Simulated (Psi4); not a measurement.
# C₂H₄B: excited-state calculation

System: C₂H₄B, multiplicity 2.
Method: TDA (SVWN-RPA)/STO-3G, UKS (Psi4 1.11).

The geometry was optimised with SVWN-RPA/STO-3G.

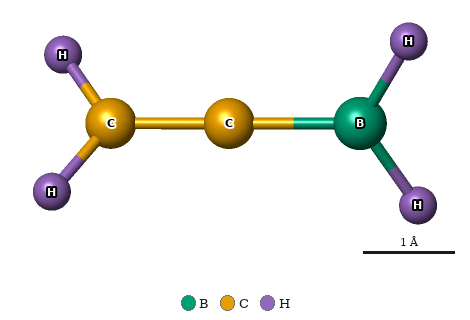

**Figure 1.** The structure as given in the input (ball-and-stick view, seen at a tilt). Bond lengths as drawn: B–C 1.45 Å, B–H 1.18 Å, C–C 1.31 Å and C–H 1.11 Å.

## Summary

| quantity | value |
| --- | --- |
| outcome | converged |
| total energy | −101.446566 hartree |
| basis functions | 19 |
| ⟨S²⟩ | 0.752 |
| dipole moment | 1.65 D |
| lowest excitation | 2.46 eV |
| hardware | 1 thread of AMD EPYC (Zen 5), 16 GiB of memory available, shared host |
| wall time | 3.6 s |
| peak memory | 0.23 GiB |

## Input file (input.inp)
```python
memory 1600 mb

molecule molecule1 {
  0 2
  B     -2.03623659     0.80559592    -1.46476829
  C      0.08849587    -0.03510544     0.06253671
  C      2.00898674    -0.79126234     1.44420618
  H     -3.86446158    -0.44875704    -1.62473928
  H     -1.93651574     2.74436421    -2.54772120
  H      3.08614953    -2.52647879     1.00757362
  H      2.66092336     0.26370561     3.12469805
  units au
  symmetry c1
}

set {
  basis STO-3G
  reference uks
  save_jk true
}

from psi4.driver.procrouting.response.scf_response import tdscf_excitations
result, w = energy("svwn", return_wfn=True)
states = tdscf_excitations(w, states=6, tda=True)
```

Command:
```bash
psi4 -i input.inp -o input.out -n 1
```

## What the program printed
```
Psi4 1.11 release

   => Loading Basis Set <=

    Name: STO-3G
    Role: ORBITAL
    Keyword: BASIS

         ---------------------------------------------------------
                                   SCF
                              UKS Reference
                        1 Threads,   1525 MiB Core
         ---------------------------------------------------------

  ==> Geometry <==

    Molecular point group: c1
    Full point group: C1

    Geometry (in Bohr), charge = 0, multiplicity = 2:

       Center              X                  Y                   Z               Mass
    ------------   -----------------  -----------------  -----------------  -----------------
         B           -2.105341939361     0.831575818370    -1.513802621846    11.009305360000
         C            0.019390520639    -0.009125541630     0.013502378154    12.000000000000
         C            1.939881390639    -0.765282441630     1.395171848154    12.000000000000
         H           -3.933566929361    -0.422777141630    -1.673773611846     1.007825032230
         H           -2.005621089361     2.770344108370    -2.596755531846     1.007825032230
         H            3.017044180639    -2.500498891630     0.958539288154     1.007825032230
         H            2.591818010639     0.289685508370     3.075663718154     1.007825032230

  Running in c1 symmetry.

  Rotational constants: A =      4.38996  B =      0.27721  C =      0.26941 [cm^-1]
  Rotational constants: A = 131607.72299  B =   8310.62384  C =   8076.58324 [MHz]
  Nuclear repulsion =   51.534526057261331

  Charge       = 0
  Multiplicity = 2
  Electrons    = 21
  Nalpha       = 11
  Nbeta        = 10

  ==> Algorithm <==

  SCF Algorithm Type is DF.
  DIIS enabled.
  MOM disabled.
  Fractional occupation disabled.
  Guess Type is SAD.
  Energy threshold   = 1.00e-06
  Density threshold  = 1.00e-06
  Integral threshold = 1.00e-12

  ==> Primary Basis <==

  Basis Set: STO-3G
    Blend: STO-3G
    Number of shells: 13
    Number of basis functions: 19
    Number of Cartesian functions: 19
    Spherical Harmonics?: true
    Max angular momentum: 1

  ==> DFT Potential <==

   => LibXC <=

    Version 7.1.2

   => Composite Functional: SVWN <=

    Slater exchange
    Vosko, Wilk & Nusair (VWN5_RPA)

    Deriv               =              1
    GGA                 =          FALSE
    Meta                =          FALSE

    Exchange Hybrid     =          FALSE
    MP2 Hybrid          =          FALSE

   => Exchange Functionals <=

    1.0000         XC_LDA_X

   => Correlation Functionals <=

    1.0000   XC_LDA_C_VWN_RPA

   => LibXC Density Thresholds  <==

    XC_LDA_C_VWN_RPA:  1.00E-15
    XC_LDA_X:  1.00E-15

   => Molecular Quadrature <=

    Radial Scheme          =       TREUTLER
    Pruning Scheme         =           NONE
    Nuclear Scheme         =       TREUTLER

    Blocking Scheme        =         OCTREE
    BS radius alpha        =              1
    Pruning alpha          =              1
    Radial Points          =             75
    Spherical Points       =            302
    Total Points           =         150259
    Total Blocks           =           1174
    Max Points             =            256
    Max Functions          =             19
    Weights Tolerance      =       1.00E-15

   => Loading Basis Set <=

    Name: (STO-3G AUX)
    Role: JKFIT
    Keyword: DF_BASIS_SCF

  ==> Integral Setup <==

  DFHelper Memory: AOs need 0.002 GiB; user supplied 1.098 GiB.
  SCF_SUBTYPE=INCORE selected. In-core MEM_DF algorithm will be used.
  Using in-core AOs.

  ==> MemDFJK: Density-Fitted J/K Matrices <==

    J tasked:                   Yes
    K tasked:                    No
    wK tasked:                   No
    Memory [MiB]:              1124
    Algorithm:                 Core
    Schwarz Cutoff:           1E-12
    Mask sparsity (%):       0.5540
    Fitting Condition:        1E-10

   => Auxiliary Basis Set <=

  Basis Set: (STO-3G AUX)
    Blend: DEF2-UNIVERSAL-JKFIT
    Number of shells: 99
    Number of basis functions: 297
    Number of Cartesian functions: 347
    Spherical Harmonics?: true
    Max angular momentum: 4

  Cached 100.0% of DFT collocation blocks in 0.019 [GiB].

  Minimum eigenvalue in the overlap matrix is 1.8736690904E-01.
  Reciprocal condition number of the overlap matrix is 8.6280362415E-02.
    Using symmetric orthogonalization.

  ==> Pre-Iterations <==

  SCF Guess: Superposition of Atomic Densities via on-the-fly atomic UHF (no occupation information).

   -------------------------
    Irrep   Nso     Nmo
   -------------------------
     A         19      19
   -------------------------
    Total      19      19
   -------------------------

  ==> Iterations <==

                           Total Energy        Delta E     RMS |[F,P]|

   @DF-UKS iter SAD:  -100.07498647422337   -1.00075e+02   0.00000e+00
   @DF-UKS iter   1:  -101.44102408605987   -1.36604e+00   3.47230e-03 DIIS/ADIIS
   @DF-UKS iter   2:  -101.44012089404745    9.03192e-04   4.01616e-03 DIIS/ADIIS
   @DF-UKS iter   3:  -101.44585433511163   -5.73344e-03   1.63937e-03 DIIS/ADIIS
   @DF-UKS iter   4:  -101.44638395738112   -5.29622e-04   8.55010e-04 DIIS/ADIIS
   @DF-UKS iter   5:  -101.44654793539084   -1.63978e-04   2.41616e-04 DIIS/ADIIS
   @DF-UKS iter   6:  -101.44656460743816   -1.66720e-05   4.01276e-05 DIIS
   @DF-UKS iter   7:  -101.44656552516146   -9.17723e-07   1.74789e-05 DIIS
   @DF-UKS iter   8:  -101.44656570322235   -1.78061e-07   1.27430e-06 DIIS
   @DF-UKS iter   9:  -101.44656570460076   -1.37841e-09   1.02365e-07 DIIS
  Energy and wave function converged.

  ==> Post-Iterations <==

   Electrons on quadrature grid:
      Nalpha   =   11.0000001537 ; deviation = 1.537e-07
      Nbeta    =   10.0000003052 ; deviation = 3.052e-07
      Ntotal   =   21.0000004589 ; deviation = 4.589e-07

   @Spin Contamination Metric:   2.100692766E-03
   @S^2 Expected:                7.500000000E-01
   @S^2 Observed:                7.521006928E-01
   @S   Expected:                5.000000000E-01
   @S   Observed:                5.000000000E-01

    Orbital Energies [Eh]
    ---------------------

    Alpha Occupied:

       1A     -9.627205     2A     -9.619023     3A     -6.209809
       4A     -0.674185     5A     -0.508486     6A     -0.410770
       7A     -0.388894     8A     -0.307699     9A     -0.291374
      10A     -0.212385    11A     -0.153702

    Alpha Virtual:

      12A      0.010766    13A      0.084414    14A      0.328356
      15A      0.397428    16A      0.418941    17A      0.455508
      18A      0.527413    19A      0.753261

    Beta Occupied:

       1A     -9.627469     2A     -9.609699     3A     -6.205953
       4A     -0.661366     5A     -0.491524     6A     -0.400789
       7A     -0.379265     8A     -0.296876     9A     -0.282689
      10A     -0.202079

    Beta Virtual:

      11A     -0.114953    12A      0.034569    13A      0.109808
      14A      0.339217    15A      0.416518    16A      0.429153
      17A      0.464334    18A      0.537518    19A      0.770763

    Final Occupation by Irrep:
              A
    DOCC [    10 ]
    SOCC [     1 ]
    NA   [    11 ]
    NB   [    10 ]

  @DF-UKS Final Energy:  -101.44656570460076

   => Energetics <=

    Nuclear Repulsion Energy =             51.5345260572613313
    One-Electron Energy =                -238.5130900480686478
    Two-Electron Energy =                 101.2752341963267781
    DFT Exchange-Correlation Energy =     -15.7432359101202213
    Empirical Dispersion Energy =           0.0000000000000000
    VV10 Nonlocal Energy =                  0.0000000000000000
    Total Energy =                       -101.4465657046007578

  UHF NO Occupations:
  HONO-2 :    9  A 1.9998383
  HONO-1 :   10  A 1.9993247
  HONO-0 :   11  A 1.0000000
  LUNO+0 :   12  A 0.0006753
  LUNO+1 :   13  A 0.0001617
  LUNO+2 :   14  A 0.0001308
  LUNO+3 :   15  A 0.0000356

Computation Completed

Properties will be evaluated at   0.000000,   0.000000,   0.000000 [a0]

Properties computed using the SCF density matrix

 Multipole Moments:

 ------------------------------------------------------------------------------------
     Multipole            Electronic (a.u.)      Nuclear  (a.u.)        Total (a.u.)
 ------------------------------------------------------------------------------------

 L = 1.  Multiply by 2.5417464519 to convert [e a0] to [Debye]
 Dipole X            :         -0.3968382            0.8985959            0.5017578
 Dipole Y            :          0.1538911           -0.3518152           -0.1979242
 Dipole Z            :         -0.2858892            0.6467061            0.3608169
 Magnitude           :                                                    0.6489404

 ------------------------------------------------------------------------------------

	total time  =          1 seconds =       0.02 minutes

******************************************************************************************
**********                               WARNING                                **********
**********       The names of excited state variables changed between 1.5       **********
**********     and 1.6. For a quick solution, remove the symmetry specifier     **********
**********   from the variable name. For full details, see 'Notes on Psivars'   **********
**********                        in the documentation.                         **********
******************************************************************************************

         ---------------------------------------------------------
                         TDSCF excitation energies
         ---------------------------------------------------------

  ==> Options <==

     Residual threshold  : 1.0000e-04
     Initial guess       : denominators
     Reference           : UHF
     Solver type         : TDA (Davidson)

  ==> Requested Excitations <==

      6 singlet states with A symmetry

  ==> Seeking the lowest 6 singlet states with A symmetry

                         Generalized Davidson Solver

  ==> Options <==

    Max number of iterations        = 60
    Eigenvector tolerance           = 1.0000e-04
    Max number of expansion vectors = 1200

  => Iterations <=
                           Max[D[value]]     Max[|R|]   # vectors
  DavidsonSolver iter   1:   2.41509e-01  4.36354e-02     24
  DavidsonSolver iter   2:   2.20486e-03  3.33980e-03     30
  DavidsonSolver iter   3:   1.88463e-05  2.43630e-04     36
  DavidsonSolver iter   4:   9.01553e-08  2.61366e-05     41      Converged

******************************************************************************************
**********                               WARNING                                **********
**********  Length-gauge rotatory strengths are **NOT** gauge-origin invariant  **********
******************************************************************************************

                                    Excitation Energy         Total Energy        Oscillator Strength             Rotatory Strength
     #   Sym: GS->ES (Trans)        au              eV              au          au (length)    au (velocity)    au (length)    au (velocity)
    ---- -------------------- --------------- --------------- --------------- --------------- --------------- --------------- ---------------
     1        A->A (1 A)       0.09058         2.46489        -101.35598       0.0007          0.0045          0.0042         -0.0106
     2        A->A (1 A)       0.16300         4.43545        -101.28357       0.0006          0.0000          0.0263         -0.0046
     3        A->A (1 A)       0.18045         4.91030        -101.26612       0.0143          0.0015          0.0400          0.0128
     4        A->A (1 A)       0.18582         5.05651        -101.26074       0.0033          0.0005         -0.0032         -0.0037
     5        A->A (1 A)       0.21008         5.71651        -101.23649       0.0065          0.0003         -0.0066         -0.0013
     6        A->A (1 A)       0.23937         6.51361        -101.20720       0.0025          0.0008          0.0617          0.0339

Contributing excitations
Only contributions with abs(coeff) > 1.00e-01 will be printed:

Excited State    1 (1 A):   0.09058 au   503.00 nm f = 0.0007
Alpha orbitals:
  Sums of squares: Xssq =  1.311753e-02
Beta orbitals:
  Sums of squares: Xssq =  9.868825e-01
     10a (b) ->  11a (b)   -0.991917 (98.390%)

Excited State    2 (1 A):   0.16300 au   279.53 nm f = 0.0006
Alpha orbitals:
  Sums of squares: Xssq =  3.969742e-01
     11a (a) ->  12a (a)    0.628152 (39.457%)
Beta orbitals:
  Sums of squares: Xssq =  6.030258e-01
      9a (b) ->  11a (b)   -0.761511 (57.990%)
     10a (b) ->  12a (b)    0.121582 ( 1.478%)

Excited State    3 (1 A):   0.18045 au   252.50 nm f = 0.0143
Alpha orbitals:
  Sums of squares: Xssq =  5.706698e-01
     10a (a) ->  12a (a)    0.214357 ( 4.595%)
     11a (a) ->  12a (a)   -0.689553 (47.548%)
     11a (a) ->  13a (a)    0.217655 ( 4.737%)
Beta orbitals:
  Sums of squares: Xssq =  4.293302e-01
      9a (b) ->  11a (b)   -0.613719 (37.665%)
     10a (b) ->  12a (b)   -0.167788 ( 2.815%)
     10a (b) ->  13a (b)    0.100136 ( 1.003%)

Excited State    4 (1 A):   0.18582 au   245.20 nm f = 0.0033
Alpha orbitals:
  Sums of squares: Xssq =  2.229439e-03
Beta orbitals:
  Sums of squares: Xssq =  9.977706e-01
      8a (b) ->  11a (b)    0.998307 (99.662%)

Excited State    5 (1 A):   0.21008 au   216.89 nm f = 0.0065
Alpha orbitals:
  Sums of squares: Xssq =  5.653084e-01
     10a (a) ->  12a (a)   -0.681630 (46.462%)
     10a (a) ->  13a (a)    0.145985 ( 2.131%)
     11a (a) ->  12a (a)   -0.254835 ( 6.494%)
Beta orbitals:
  Sums of squares: Xssq =  4.346916e-01
      9a (b) ->  11a (b)   -0.116739 ( 1.363%)
     10a (b) ->  12a (b)    0.643996 (41.473%)

Excited State    6 (1 A):   0.23937 au   190.35 nm f = 0.0025
Alpha orbitals:
  Sums of squares: Xssq =  7.875473e-01
     10a (a) ->  12a (a)    0.405236 (16.422%)
     10a (a) ->  13a (a)    0.160093 ( 2.563%)
     11a (a) ->  12a (a)   -0.122590 ( 1.503%)
     11a (a) ->  13a (a)   -0.756338 (57.205%)
Beta orbitals:
  Sums of squares: Xssq =  2.124527e-01
      7a (b) ->  11a (b)   -0.140809 ( 1.983%)
     10a (b) ->  12a (b)    0.405193 (16.418%)
     10a (b) ->  13a (b)    0.144718 ( 2.094%)

******************************************************************************************
**********                               WARNING                                **********
**********       The names of excited state variables changed between 1.5       **********
**********     and 1.6. For a quick solution, remove the symmetry specifier     **********
**********   from the variable name. For full details, see 'Notes on Psivars'   **********
**********                        in the documentation.                         **********
******************************************************************************************

    Psi4 run time: 0:00:02.91
```

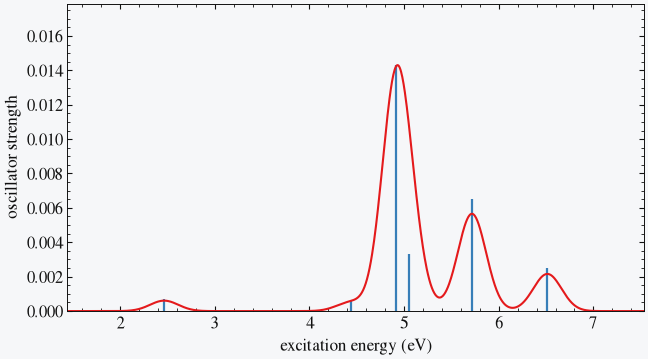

**Figure 2.** Computed excitations as sticks (degenerate states added up, dark ones marked on the axis), with a Gaussian envelope of 0.35 eV full width at half maximum, scaled to the tallest. Of the 6 states the lowest lies at 2.46 eV (f = 0.001); the strongest line is at 4.91 eV, or 252 nm (f = 0.014).
